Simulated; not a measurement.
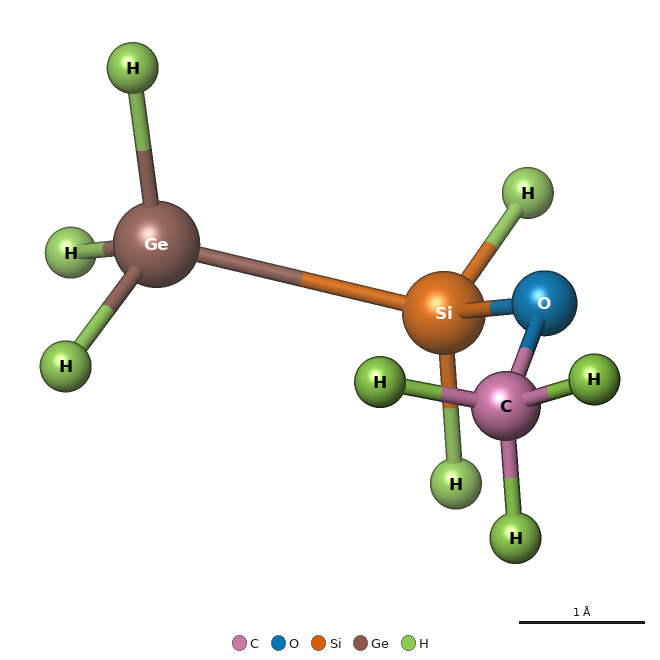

The structure as it stands in the input.

Input file:

```yaml
crystal:
  periodic: [false, false, false]
  atoms:
    - {symbol: C, position_ang: [0.847898, 1.795811, -0.211105]}
    - {symbol: O, position_ang: [1.153430, 0.729149, 0.656091]}
    - {symbol: Si, position_ang: [0.037900, -0.385584, 1.126474]}
    - {symbol: Ge, position_ang: [-0.823277, -1.644955, -0.710925]}
    - {symbol: H, position_ang: [1.741162, 2.412594, -0.320388]}
    - {symbol: H, position_ang: [0.551321, 1.436446, -1.203539]}
    - {symbol: H, position_ang: [0.040099, 2.420562, 0.187722]}
    - {symbol: H, position_ang: [0.732796, -1.278911, 2.084774]}
    - {symbol: H, position_ang: [-1.108738, 0.282231, 1.811093]}
    - {symbol: H, position_ang: [-1.549999, -0.745587, -1.727987]}
    - {symbol: H, position_ang: [-1.839204, -2.682738, -0.200258]}
    - {symbol: H, position_ang: [0.293612, -2.394115, -1.457853]}
basis:
  gaussian: {orbitals: "6-31G*"}
hamiltonian: {xc: {name: BLYP}}
md: {timestep: 0.5 fs, n_steps: 50, ensemble: nvt_nose_hoover, temperature: 500, initial_velocities: maxwell_boltzmann, seed: 325}
```

It was started with:

```sh
dft run in.yaml --threads 4 --pin off --events-out ev --progress --plain --max-ram 10444MiB
```

Output (its end):

```
mean field -67602.14604992 eV, -2484.3330449541 hartree, gradient 2.4e-5 eV, S^2 0.000000; 1 other end points of the search recorded, 0 dependent functions left out
the calculation of the forces begins
reference -67602.14642438 eV, -2484.3330587155 hartree; 34, 34 occupied and 66, 66 virtual orbitals, 1231 factors
md step    50: t =    25.00 fs  T =   296.4 K  F+E_penalty+E_count = -67602.14604992 eV  E_kin = 0.383171 eV  conserved = -67601.77052927 eV  (29 SCF iters)
Total energy: -67602.14642438 eV, -2484.3330587155 hartree
Atom 0 at     0.806722     1.843014    -0.187817 Å, force     1.612421    -1.800317    -0.442290 eV/Å
Atom 1 at     1.269846     0.689047     0.704006 Å, force    -1.027644     1.463269    -0.767998 eV/Å
Atom 2 at     0.006103    -0.368949     1.096877 Å, force     0.112765     0.710854     0.073875 eV/Å
Atom 3 at    -0.819684    -1.649872    -0.712274 Å, force    -0.474199    -0.985225    -0.642921 eV/Å
Atom 4 at     1.731878     2.309344    -0.554897 Å, force     0.066960     0.074136     0.181815 eV/Å
Atom 5 at     0.285602     1.467420    -1.088372 Å, force    -0.089945    -0.171859     0.139714 eV/Å
Atom 6 at     0.190658     2.581565     0.282617 Å, force    -0.584565     0.452609     0.946447 eV/Å
Atom 7 at     0.490311    -1.236691     2.226992 Å, force    -0.091015     0.110778    -0.163118 eV/Å
Atom 8 at    -1.234257     0.436432     1.444481 Å, force     0.193186    -0.170973     0.308762 eV/Å
Atom 9 at    -1.997483    -1.027534    -1.584573 Å, force     0.391314    -0.000135     0.298740 eV/Å
Atom 10 at    -1.536902    -2.828993     0.093616 Å, force     0.186613     0.144622    -0.368015 eV/Å
Atom 11 at     0.201171    -2.286256    -1.762476 Å, force    -0.295892     0.172240     0.434987 eV/Å
Dipole moment:    -0.072416     0.289389    -0.067228 e Å
```

The run converged.

Timing: a run of the calculation behind this (12 atoms in its input) took 62 s of wall time on 4 threads of Arm Neoverse V1. The host was shared with other jobs. The program was a development build.
